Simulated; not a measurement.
**Abstraction of Cl: CCl3F + SbCl2 → CCl2F + SbCl3**

Species: CCl3F (trichlorofluoromethane) `FC(Cl)(Cl)Cl`, singlet; SbCl2 `[Cl][Sb][Cl]`, doublet; CCl2F (dichlorofluoromethyl radical) `F[C](Cl)Cl`, doublet; SbCl3 (antimony trichloride) `[Cl][Sb]([Cl])[Cl]`, singlet. A radical takes Cl: the energy is the difference in strength between the C–Cl bond broken and the Sb–Cl bond made.

Shapes, held fixed at every level: PBE0-D4/def2-TZVP. Programs: an electronic-structure code. The zero-point and thermal change to 298 K, harmonic and unscaled (PBE0-D4/def2-TZVP), is -1.3 kJ/mol.

| level | kind | ΔH(298 K) (kJ/mol) | less CCSD(T)/def2-TZVPP | core time (sum over the molecules) |
| --- | --- | --- | --- | --- |
| MP2/def2-TZVPP | perturbation theory | -5.7 | +5.6 | – |
| HF/def2-SVP | Hartree–Fock | -33.7 | -22.4 | – |
| B3LYP-D4/def2-TZVPP | global hybrid | -30.7 | -19.4 | 42 s |
| PBE0-D4/def2-TZVPP | global hybrid | -24.5 | -13.2 | 31 s |
| wB97M-V/def2-TZVPP | range-separated hybrid | -7.5 | +3.8 | 1.9 min |
| B2PLYP/def2-TZVPP | double hybrid | -22.7 | -11.4 | 47 s |
| CCSD(T)/def2-SVP | coupled cluster or CI | +3.5 | +14.8 | 19 s |
| CCSD(T)/def2-TZVPP | coupled cluster or CI | -11.3 | 0.0 | 4.3 min |

The highest level, CCSD(T)/def2-TZVPP, gives ΔH(298 K) = -11.3 kJ/mol; the levels span -33.7 to +3.5. They disagree on the sign: 1 of 8 are positive. The column of differences is taken from that level and isn't an error. No measured value is set beside it here. Open shells run unrestricted. For atoms past krypton def2 sets carry core potentials with scalar relativity. Outer-core shells of Sb are correlated in most correlated rows, in sets that cover them unevenly. Core time is wall time times threads, on shared x86 and Arm servers, and rough.

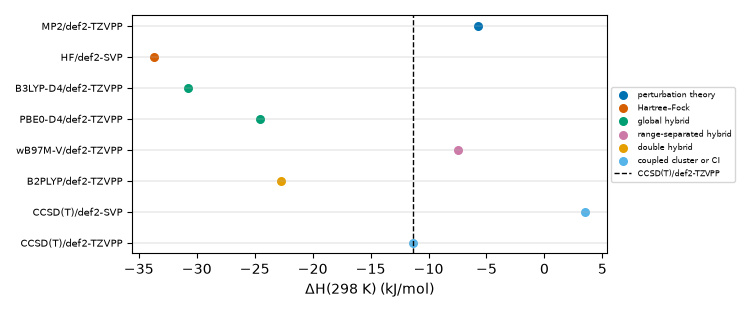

The values of the table, level by level.

Timing: 28 timed runs behind this (inputs of 3 to 5 atoms) took 1.1 to 58 s of wall time each (median 6.3 s), on 2 to 4 threads of Arm Neoverse V1 (where recorded). Among them: CCSD(T)/def2-SVP single point (4 runs), 1.1 to 3.3 s each; B3LYP-D4/def2-TZVPP single point (4 runs), 3 to 7 s each; wB97M-V/def2-TZVPP single point (4 runs), 8 to 23 s each; PBE0-D4/def2-TZVP vibrational analysis (4 runs), 27 to 58 s each. This isn't a like-for-like benchmark. Some hosts were shared with other jobs. The program was a development build.
